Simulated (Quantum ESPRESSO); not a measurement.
**FePt (Tetraferroplatinum): the choice of smearing**

Aim: see how far moments and order energies of FePt (Tetraferroplatinum) move with the smearing, and what each rung costs.

Calculated with Quantum ESPRESSO 7.5; LDA; plane waves with GBRV 1.5 LDA potentials, no spin-orbit coupling (settings of the first rung).

## (1) The starting structure

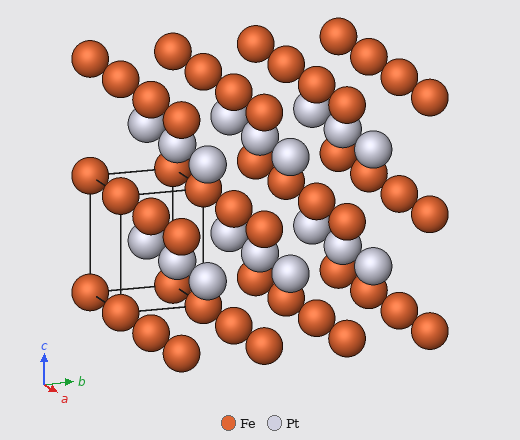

The cell as given, slightly off an axis (iron orange, platinum light grey). 3×3×2 cells are drawn. Some periodic images of atoms are drawn too.

As a file:

```cif
data_structure
_symmetry_space_group_name_H-M 'P 1'
_symmetry_Int_Tables_number 1
_cell_length_a 2.7235
_cell_length_b 2.7235
_cell_length_c 3.7200
_cell_angle_alpha 90.000
_cell_angle_beta 90.000
_cell_angle_gamma 90.000
_cell_volume 27.59
loop_
_atom_site_label
_atom_site_type_symbol
_atom_site_fract_x
_atom_site_fract_y
_atom_site_fract_z
_atom_site_occupancy
Fe1 Fe 0.00000 0.00000 0.00000 1
Pt2 Pt 0.50000 0.50000 0.50000 1
```

The cell comes from the Crystallography Open Database.

## (2) Rung 1, start ferro +

Input file pw.in:

```
&CONTROL
  calculation = 'scf'
  prefix = 'pwscf'
  outdir = './tmp'
  pseudo_dir = './pseudo'
  disk_io = 'nowf'
/
&SYSTEM
  ibrav = 0
  nat = 2
  ntyp = 2
  ecutwfc = 40
  ecutrho = 280
  nbnd = 24
  occupations = 'smearing'
  smearing = 'fd'
  degauss = 0.02204959
  nspin = 2
  starting_magnetization(1) = 0.175
  starting_magnetization(2) = 0
/
&ELECTRONS
  conv_thr = 4d-09
  electron_maxstep = 150
  mixing_beta = 0.3
/
ATOMIC_SPECIES
Fe     55.8450 fe_lda_v1.5.uspp.F.UPF
Pt    195.0840 pt_lda_v1.4.uspp.F.UPF
CELL_PARAMETERS bohr
   5.1466691004    0.0000000000    0.0000000000
   0.0000000000    5.1466691004    0.0000000000
   0.0000000000    0.0000000000    7.0297811836
ATOMIC_POSITIONS crystal
Fe      0.0000000000    0.0000000000    0.0000000000
Pt      0.5000000000    0.5000000000    0.5000000000
K_POINTS automatic
10 10 10 0 0 0
```

Run with:

```bash
OMP_NUM_THREADS=1 mpirun -n 2 pw.x -nk 2 -in pw.in > pw.out
```

What it wrote:

```text
Program PWSCF v.7.5 starts

     Message from routine setup:
     using ibrav=0 with symmetry is DISCOURAGED, use correct ibrav instead

     K-points division:     npool     =       2
     Subspace diagonalization in iterative solution of the eigenvalue problem:

     bravais-lattice index     =            0
     lattice parameter (alat)  =       5.1467  a.u.
     unit-cell volume          =     186.2063 (a.u.)^3
     number of atoms/cell      =            2
     number of atomic types    =            2
     number of electrons       =        32.00
     number of Kohn-Sham states=           24
     kinetic-energy cutoff     =      40.0000  Ry
     charge density cutoff     =     280.0000  Ry
     scf convergence threshold =      4.0E-09
     mixing beta               =       0.3000
     number of iterations used =            8  plain     mixing
     Exchange-correlation=  SLA  PZ   NOGX NOGC
                           (   1   1   0   0   0   0   0)

     celldm(1)=   5.146669  celldm(2)=   0.000000  celldm(3)=   0.000000
     celldm(4)=   0.000000  celldm(5)=   0.000000  celldm(6)=   0.000000

     crystal axes: (cart. coord. in units of alat)
               a(1) = (   1.000000   0.000000   0.000000 )
               a(2) = (   0.000000   1.000000   0.000000 )
               a(3) = (   0.000000   0.000000   1.365889 )

     reciprocal axes: (cart. coord. in units 2 pi/alat)
               b(1) = (  1.000000  0.000000  0.000000 )
               b(2) = (  0.000000  1.000000  0.000000 )
               b(3) = (  0.000000  0.000000  0.732124 )

     PseudoPot. # 1 for Fe read from file:
     fe_lda_v1.5.uspp.F.UPF
     Pseudo is Ultrasoft + core correction, Zval = 16.0

     PseudoPot. # 2 for Pt read from file:
     pt_lda_v1.4.uspp.F.UPF
     Pseudo is Ultrasoft + core correction, Zval = 16.0

     atomic species   valence    mass     pseudopotential
     Fe               16.00    55.84500     Fe( 1.00)
     Pt               16.00   195.08400     Pt( 1.00)

     Starting magnetic structure
     atomic species   magnetization
     Fe              0.175
     Pt              0.000

     16 Sym. Ops., with inversion, found

   Cartesian axes

     site n.     atom                  positions (alat units)
         1        Fe     tau(   1) = (   0.0000000   0.0000000   0.0000000  )
         2        Pt     tau(   2) = (   0.5000000   0.5000000   0.6829447  )

     number of k points=   126  Fermi-Dirac smearing, width (Ry)=  0.0220

     Number of k-points >= 100: set verbosity='high' to print them.

     Dense  grid:    14725 G-vectors     FFT dimensions: (  27,  27,  40)

     Smooth grid:     6385 G-vectors     FFT dimensions: (  24,  24,  30)

     Check: negative core charge=   -0.000027
     Generating pointlists ...
     new r_m :   0.4055 (alat units)  2.0870 (a.u.) for type    1
     new r_m :   0.4055 (alat units)  2.0870 (a.u.) for type    2

     Initial potential from superposition of free atoms

     starting charge      30.5000, renormalised to      32.0000

     negative rho (up, down):  9.659E-02 9.666E-02
     Starting wfcs are   25 randomized atomic wfcs

     Self-consistent Calculation

     iteration #  1     ecut=    40.00 Ry     beta= 0.30
     Davidson diagonalization with overlap
     ethr =  1.00E-02,  avg # of iterations =  4.2

     negative rho (up, down):  8.949E-02 8.944E-02

     total energy              =    -458.68822106 Ry
     estimated scf accuracy    <       8.09791128 Ry

     total magnetization       =     0.81 Bohr mag/cell
     absolute magnetization    =     0.94 Bohr mag/cell

     iteration #  2     ecut=    40.00 Ry     beta= 0.30
     Davidson diagonalization with overlap
     ethr =  1.00E-02,  avg # of iterations =  2.1

     negative rho (up, down):  9.015E-02 9.006E-02

     total energy              =    -460.11066722 Ry
     estimated scf accuracy    <      13.87486818 Ry

     total magnetization       =     0.87 Bohr mag/cell
     absolute magnetization    =     0.92 Bohr mag/cell

     [... further iterations left out ...]

     iteration # 15     ecut=    40.00 Ry     beta= 0.30
     Davidson diagonalization with overlap
     ethr =  8.88E-11,  avg # of iterations =  2.1

     negative rho (up, down):  8.875E-02 8.577E-02

     total energy              =    -461.15409615 Ry
     estimated scf accuracy    <          9.9E-09 Ry

     total magnetization       =     2.96 Bohr mag/cell
     absolute magnetization    =     3.05 Bohr mag/cell

     iteration # 16     ecut=    40.00 Ry     beta= 0.30
     Davidson diagonalization with overlap
     ethr =  3.08E-11,  avg # of iterations =  1.7

     negative rho (up, down):  8.875E-02 8.577E-02

     Magnetic moment per site  (integrated on atomic sphere of radius R)
     atom   1 (R=0.406)  charge= 14.7513  magn=  2.6834
     atom   2 (R=0.406)  charge= 13.7817  magn=  0.2909

     End of self-consistent calculation

     Number of k-points >= 100: set verbosity='high' to print the bands.

     the Fermi energy is    19.6183 ev

!    total energy              =    -461.15409616 Ry
     estimated scf accuracy    <          3.0E-10 Ry
     smearing contrib. (-TS)   =      -0.04833397 Ry
     internal energy E=F+TS    =    -461.10576218 Ry

     The total energy is F=E-TS. E is the sum of the following terms:
     one-electron contribution =    -144.55249642 Ry
     hartree contribution      =      95.32045840 Ry
     xc contribution           =     -85.60031294 Ry
     ewald contribution        =    -326.27341122 Ry

     total magnetization       =     2.96 Bohr mag/cell
     absolute magnetization    =     3.05 Bohr mag/cell

     convergence has been achieved in  16 iterations

=------------------------------------------------------------------------------=
   JOB DONE.
=------------------------------------------------------------------------------=
```

Wall time 28 s (2 MPI ranks of Intel Xeon 6975P-C (Granite Rapids), shared host); peak memory 0.24 GiB; 55 s of CPU time.

Spin moment in the atom's sphere by atom:

```csv
atom,spin moment in the atom's sphere (μB)
Fe1,2.68
Pt2,0.29
```

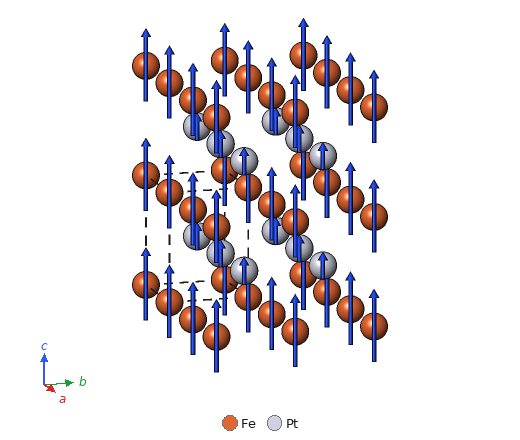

Spin moment in the atom's sphere as arrows, the longest 2.68 μB. Up and down stand for the sign. Arrows give size and sign along the axis of quantisation, drawn up and down the page. Each arrow also spans its atom, so small moments look longer than they are. 3×2×2 cells are drawn. Some periodic images of atoms are drawn too.

Read from the output:

```yaml
magnetization: 2.959 μB
final_state: ferromagnetic
```

## (3) Rung 1, start antiferro q=(0,1/2,0) +-

The wavevector q is in fractions of the reciprocal vectors of the crystal's primitive cell, as the cells of these inputs are built from it; moments change sign between cells as cos(2π q·R).

Input file pw.in:

```
&CONTROL
  calculation = 'scf'
  prefix = 'pwscf'
  outdir = './tmp'
  pseudo_dir = './pseudo'
  disk_io = 'nowf'
/
&SYSTEM
  ibrav = 0
  nat = 4
  ntyp = 3
  ecutwfc = 40
  ecutrho = 280
  nbnd = 42
  occupations = 'smearing'
  smearing = 'fd'
  degauss = 0.02204959
  nspin = 2
  starting_magnetization(1) = 0.175
  starting_magnetization(2) = -0.175
  starting_magnetization(3) = 0
/
&ELECTRONS
  conv_thr = 8d-09
  electron_maxstep = 150
  mixing_beta = 0.3
/
ATOMIC_SPECIES
Fe1    55.8450 fe_lda_v1.5.uspp.F.UPF
Fe2    55.8450 fe_lda_v1.5.uspp.F.UPF
Pt    195.0840 pt_lda_v1.4.uspp.F.UPF
CELL_PARAMETERS bohr
   5.1466691004    0.0000000000    0.0000000000
   0.0000000000   10.2933382008    0.0000000000
   0.0000000000    0.0000000000    7.0297811836
ATOMIC_POSITIONS crystal
Fe1     0.0000000000    0.0000000000    0.0000000000
Fe2     0.0000000000    0.5000000000    0.0000000000
Pt      0.5000000000    0.2500000000    0.5000000000
Pt      0.5000000000    0.7500000000    0.5000000000
K_POINTS automatic
10 5 10 0 0 0
```

What it wrote:

```text
     [... lines left out ...]
Program PWSCF v.7.5 starts
     [... lines left out ...]
     number of atoms/cell      =            4
     [... lines left out ...]
     number of electrons       =        64.00
     number of Kohn-Sham states=           42
     kinetic-energy cutoff     =      40.0000  Ry
     charge density cutoff     =     280.0000  Ry
     scf convergence threshold =      8.0E-09
     [... lines left out ...]
      8 Sym. Ops., with inversion, found
     [... lines left out ...]
     number of k points=   108  Fermi-Dirac smearing, width (Ry)=  0.0220
     [... lines left out ...]
     iteration # 18     ecut=    40.00 Ry     beta= 0.30
     [... lines left out ...]
     Magnetic moment per site  (integrated on atomic sphere of radius R)
     atom   1 (R=0.406)  charge= 14.7510  magn=  2.6626
     atom   2 (R=0.406)  charge= 14.7510  magn= -2.6627
     atom   3 (R=0.406)  charge= 13.7779  magn= -0.0000
     atom   4 (R=0.406)  charge= 13.7779  magn= -0.0000
     [... lines left out ...]
     the Fermi energy is    19.6924 ev
!    total energy              =    -922.31149358 Ry
     estimated scf accuracy    <          4.4E-10 Ry
     smearing contrib. (-TS)   =      -0.09789361 Ry
     [... lines left out ...]
     total magnetization       =    -0.00 Bohr mag/cell
     absolute magnetization    =     5.63 Bohr mag/cell
     convergence has been achieved in  18 iterations
```

Wall time 1.7 min (2 MPI ranks); peak memory 0.45 GiB.

Spin moment in the atom's sphere by atom:

```csv
atom,spin moment in the atom's sphere (μB)
Fe1,2.66
Fe2,-2.66
Pt3,0.00
Pt4,0.00
```

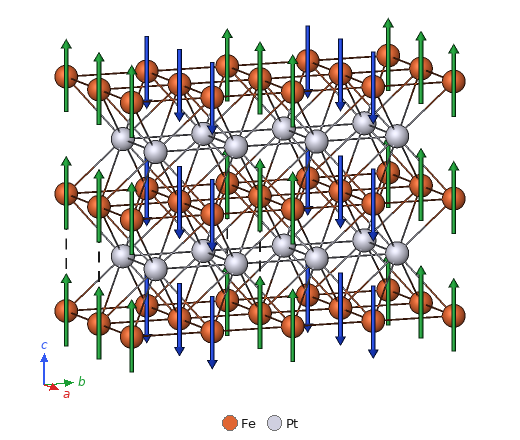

Spin moment in the atom's sphere as arrows, the longest 2.66 μB. Up and down stand for the sign. Arrows give size and sign along the axis of quantisation, drawn up and down the page. The two directions have two colours. 2×2×2 cells are drawn. Some periodic images of atoms are drawn too.

This step gave:

| Property | Result |
| --- | --- |
| magnetization | 0 μB |
| final state | antiferromagnetic |

## (4) Rung 2, start ferro +

Input file pw.in:

```
&CONTROL
  calculation = 'scf'
  prefix = 'pwscf'
  outdir = './tmp'
  pseudo_dir = './pseudo'
  disk_io = 'nowf'
/
&SYSTEM
  ibrav = 0
  nat = 2
  ntyp = 2
  ecutwfc = 40
  ecutrho = 280
  nbnd = 24
  occupations = 'smearing'
  smearing = 'fd'
  degauss = 0.00734986
  nspin = 2
  starting_magnetization(1) = 0.175
  starting_magnetization(2) = 0
/
&ELECTRONS
  conv_thr = 4d-09
  electron_maxstep = 150
  mixing_beta = 0.3
/
ATOMIC_SPECIES
Fe     55.8450 fe_lda_v1.5.uspp.F.UPF
Pt    195.0840 pt_lda_v1.4.uspp.F.UPF
CELL_PARAMETERS bohr
   5.1466691004    0.0000000000    0.0000000000
   0.0000000000    5.1466691004    0.0000000000
   0.0000000000    0.0000000000    7.0297811836
ATOMIC_POSITIONS crystal
Fe      0.0000000000    0.0000000000    0.0000000000
Pt      0.5000000000    0.5000000000    0.5000000000
K_POINTS automatic
10 10 10 0 0 0
```

What it wrote:

```text
     [... lines left out ...]
Program PWSCF v.7.5 starts
     [... lines left out ...]
     number of atoms/cell      =            2
     [... lines left out ...]
     number of electrons       =        32.00
     number of Kohn-Sham states=           24
     kinetic-energy cutoff     =      40.0000  Ry
     charge density cutoff     =     280.0000  Ry
     scf convergence threshold =      4.0E-09
     [... lines left out ...]
     16 Sym. Ops., with inversion, found
     [... lines left out ...]
     number of k points=   126  Fermi-Dirac smearing, width (Ry)=  0.0073
     [... lines left out ...]
     iteration # 15     ecut=    40.00 Ry     beta= 0.30
     [... lines left out ...]
     Magnetic moment per site  (integrated on atomic sphere of radius R)
     atom   1 (R=0.406)  charge= 14.7373  magn=  2.9155
     atom   2 (R=0.406)  charge= 13.7915  magn=  0.3897
     [... lines left out ...]
     the Fermi energy is    19.5680 ev
!    total energy              =    -461.13521899 Ry
     estimated scf accuracy    <          9.9E-11 Ry
     smearing contrib. (-TS)   =      -0.00352577 Ry
     [... lines left out ...]
     total magnetization       =     3.28 Bohr mag/cell
     absolute magnetization    =     3.39 Bohr mag/cell
     convergence has been achieved in  15 iterations
```

Run time: 25 s. Hardware: 2 MPI ranks; peak memory 0.24 GiB; 50 s of CPU time.

Numbers from this step:

```
magnetization  : 3.281 μB
final state    : ferromagnetic
largest moment : 2.915 μB
```

## (5) Rung 2, start antiferro q=(0,1/2,0) +-

Input file pw.in:

```
&CONTROL
  calculation = 'scf'
  prefix = 'pwscf'
  outdir = './tmp'
  pseudo_dir = './pseudo'
  disk_io = 'nowf'
/
&SYSTEM
  ibrav = 0
  nat = 4
  ntyp = 3
  ecutwfc = 40
  ecutrho = 280
  nbnd = 42
  occupations = 'smearing'
  smearing = 'fd'
  degauss = 0.00734986
  nspin = 2
  starting_magnetization(1) = 0.175
  starting_magnetization(2) = -0.175
  starting_magnetization(3) = 0
/
&ELECTRONS
  conv_thr = 8d-09
  electron_maxstep = 150
  mixing_beta = 0.3
/
ATOMIC_SPECIES
Fe1    55.8450 fe_lda_v1.5.uspp.F.UPF
Fe2    55.8450 fe_lda_v1.5.uspp.F.UPF
Pt    195.0840 pt_lda_v1.4.uspp.F.UPF
CELL_PARAMETERS bohr
   5.1466691004    0.0000000000    0.0000000000
   0.0000000000   10.2933382008    0.0000000000
   0.0000000000    0.0000000000    7.0297811836
ATOMIC_POSITIONS crystal
Fe1     0.0000000000    0.0000000000    0.0000000000
Fe2     0.0000000000    0.5000000000    0.0000000000
Pt      0.5000000000    0.2500000000    0.5000000000
Pt      0.5000000000    0.7500000000    0.5000000000
K_POINTS automatic
10 5 10 0 0 0
```

What it wrote:

```text
     [... lines left out ...]
Program PWSCF v.7.5 starts
     [... lines left out ...]
     number of atoms/cell      =            4
     [... lines left out ...]
     number of electrons       =        64.00
     number of Kohn-Sham states=           42
     kinetic-energy cutoff     =      40.0000  Ry
     charge density cutoff     =     280.0000  Ry
     scf convergence threshold =      8.0E-09
     [... lines left out ...]
      8 Sym. Ops., with inversion, found
     [... lines left out ...]
     number of k points=   108  Fermi-Dirac smearing, width (Ry)=  0.0073
     [... lines left out ...]
     iteration # 18     ecut=    40.00 Ry     beta= 0.30
     [... lines left out ...]
     Magnetic moment per site  (integrated on atomic sphere of radius R)
     atom   1 (R=0.406)  charge= 14.7403  magn=  2.8342
     atom   2 (R=0.406)  charge= 14.7403  magn= -2.8342
     atom   3 (R=0.406)  charge= 13.7808  magn= -0.0000
     atom   4 (R=0.406)  charge= 13.7808  magn= -0.0000
     [... lines left out ...]
     the Fermi energy is    19.7485 ev
!    total energy              =    -922.27017191 Ry
     estimated scf accuracy    <          1.2E-10 Ry
     smearing contrib. (-TS)   =      -0.00957227 Ry
     [... lines left out ...]
     total magnetization       =    -0.00 Bohr mag/cell
     absolute magnetization    =     5.99 Bohr mag/cell
     convergence has been achieved in  18 iterations
```

It took 1.7 min on 2 MPI ranks; peak memory 0.46 GiB; 3.4 min of CPU time.

This step gave:

```
magnetization  : 0 μB
final state    : antiferromagnetic
largest moment : 2.834 μB
```

## (6) Rung 3, start ferro +

Input file pw.in:

```
&CONTROL
  calculation = 'scf'
  prefix = 'pwscf'
  outdir = './tmp'
  pseudo_dir = './pseudo'
  disk_io = 'nowf'
/
&SYSTEM
  ibrav = 0
  nat = 2
  ntyp = 2
  ecutwfc = 40
  ecutrho = 280
  nbnd = 24
  occupations = 'smearing'
  smearing = 'fd'
  degauss = 0.00183747
  nspin = 2
  starting_magnetization(1) = 0.175
  starting_magnetization(2) = 0
/
&ELECTRONS
  conv_thr = 4d-09
  electron_maxstep = 150
  mixing_beta = 0.3
/
ATOMIC_SPECIES
Fe     55.8450 fe_lda_v1.5.uspp.F.UPF
Pt    195.0840 pt_lda_v1.4.uspp.F.UPF
CELL_PARAMETERS bohr
   5.1466691004    0.0000000000    0.0000000000
   0.0000000000    5.1466691004    0.0000000000
   0.0000000000    0.0000000000    7.0297811836
ATOMIC_POSITIONS crystal
Fe      0.0000000000    0.0000000000    0.0000000000
Pt      0.5000000000    0.5000000000    0.5000000000
K_POINTS automatic
10 10 10 0 0 0
```

What it wrote:

```text
     [... lines left out ...]
Program PWSCF v.7.5 starts
     [... lines left out ...]
     number of atoms/cell      =            2
     [... lines left out ...]
     number of electrons       =        32.00
     number of Kohn-Sham states=           24
     kinetic-energy cutoff     =      40.0000  Ry
     charge density cutoff     =     280.0000  Ry
     scf convergence threshold =      4.0E-09
     [... lines left out ...]
     16 Sym. Ops., with inversion, found
     [... lines left out ...]
     number of k points=   126  Fermi-Dirac smearing, width (Ry)=  0.0018
     [... lines left out ...]
     iteration # 14     ecut=    40.00 Ry     beta= 0.30
     [... lines left out ...]
     Magnetic moment per site  (integrated on atomic sphere of radius R)
     atom   1 (R=0.406)  charge= 14.7348  magn=  2.9407
     atom   2 (R=0.406)  charge= 13.7922  magn=  0.3981
     [... lines left out ...]
     the Fermi energy is    19.5804 ev
!    total energy              =    -461.13373743 Ry
     estimated scf accuracy    <          9.3E-10 Ry
     smearing contrib. (-TS)   =      -0.00015239 Ry
     [... lines left out ...]
     total magnetization       =     3.32 Bohr mag/cell
     absolute magnetization    =     3.42 Bohr mag/cell
     convergence has been achieved in  14 iterations
```

Elapsed: 23 s, on 2 MPI ranks; peak memory 0.24 GiB; 47 s of CPU time.

Numbers from this step:

| Property | Result |
| --- | --- |
| magnetization | 3.315 μB |
| final state | ferromagnetic |
| largest moment | 2.941 μB |

(Continued in part 2 of 3.)

[Logs and program files are shortened in this print: banners, set-up blocks, solver, clock and traceback lines can be left out without a mark of their own.]

[Logs are printed without paths, hosts, clocks, repeated set-up lines and the standing remarks that a program may print on its own settings, such as how far it seeks lower states.]

[Hosts, paths, dates, database ids (printed as entryN), source tags and the programs' standing remarks are cut or masked in the printed files.]

[Where a cell is said to come from a database of computed structures, the database is the Materials Project.]
